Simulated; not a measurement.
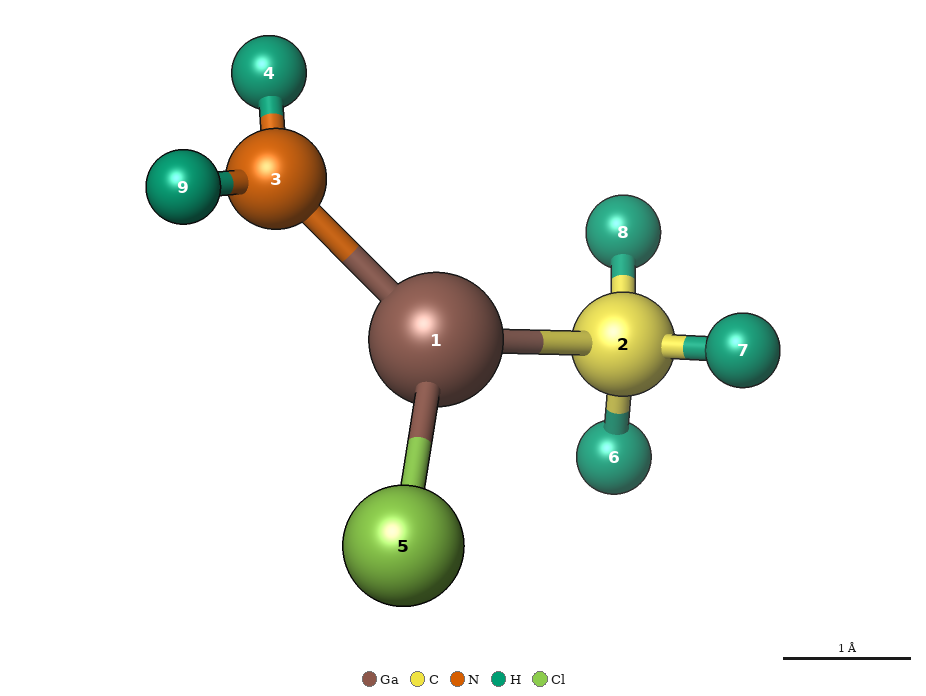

Orthographic view with a scale bar. Computed geometry: PBE0-D4/def2-TZVP optimisation.

Write Cartesian coordinates in Å in the frame of the picture: x to the right, y up, z towards the viewer, origin at the mean of the atomic positions.

```xyz
9
CH5ClGaN
Ga  -0.22  -0.31   0.41
C    1.26  -0.34  -0.86
N   -1.48   0.96   0.60
H   -1.54   1.80   0.05
Cl  -0.47  -1.94   1.80
H    1.19  -1.23  -1.48
H    2.21  -0.39  -0.31
H    1.26   0.54  -1.50
H   -2.22   0.90   1.29
```

Cost: the PBE0-D4/def2-TZVP run behind this (9 atoms in its input) took 32 s on 4 threads of AMD EPYC 7B13. The host was shared, so the time is rough. The program was a development build.
